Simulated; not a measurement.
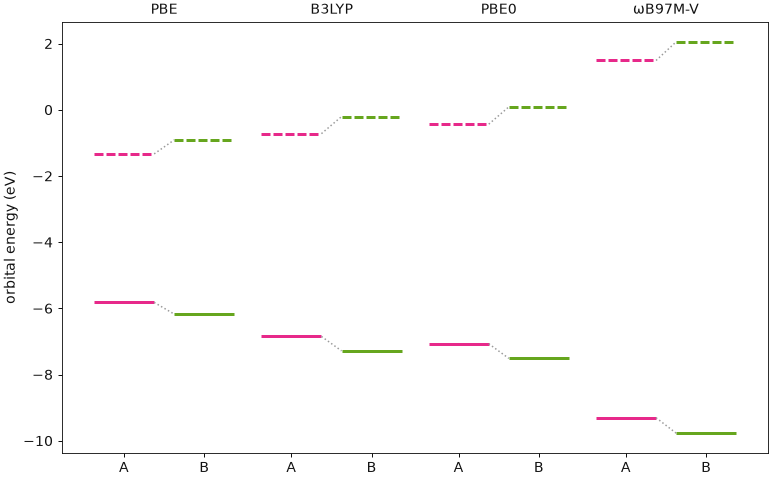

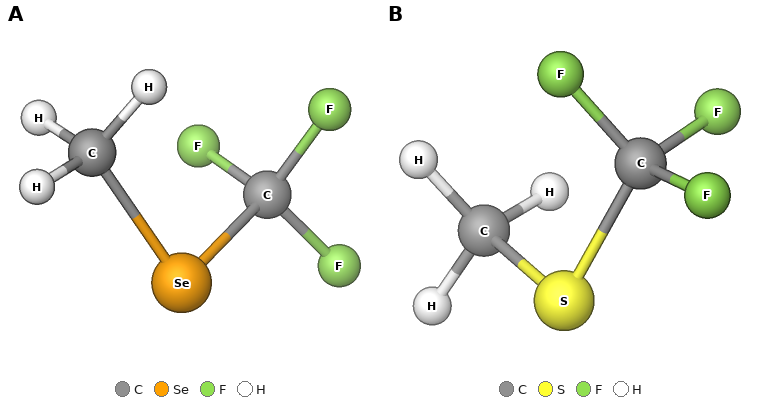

One change: A, C₂H₃F₃Se (SMILES C[Se]C(F)(F)F), becomes B, C₂H₃F₃S (SMILES CSC(F)(F)F). CH₃Se (bound through Se) on C is replaced by CH₃S (bound through S). HOMO (solid) and LUMO (dashed) computed in def2-TZVPP at PBE0-D4/def2-TZVP geometries, both minima by their frequencies, gas phase. Empty levels above zero depend strongly on the basis.

Q: What does the change do to HOMO and LUMO?

A: PBE: the HOMO falls by 0.35 eV, the LUMO rises by 0.42 eV, and the separation goes from 4.49 to 5.26 eV. B3LYP: the HOMO falls by 0.44 eV, the LUMO rises by 0.52 eV, and the separation goes from 6.13 to 7.08 eV. PBE0: the HOMO falls by 0.44 eV, the LUMO rises by 0.52 eV, and the separation goes from 6.64 to 7.60 eV. ωB97M-V: the HOMO falls by 0.47 eV, the LUMO rises by 0.56 eV, and the separation goes from 10.79 to 11.83 eV.

Q: Do the functionals agree on the effect?

A: They agree on the direction for both levels; the HOMO shift lies between −0.47 and −0.35 eV and the LUMO shift between 0.42 and 0.56 eV, while the separations themselves differ by up to 6.6 eV between functionals.
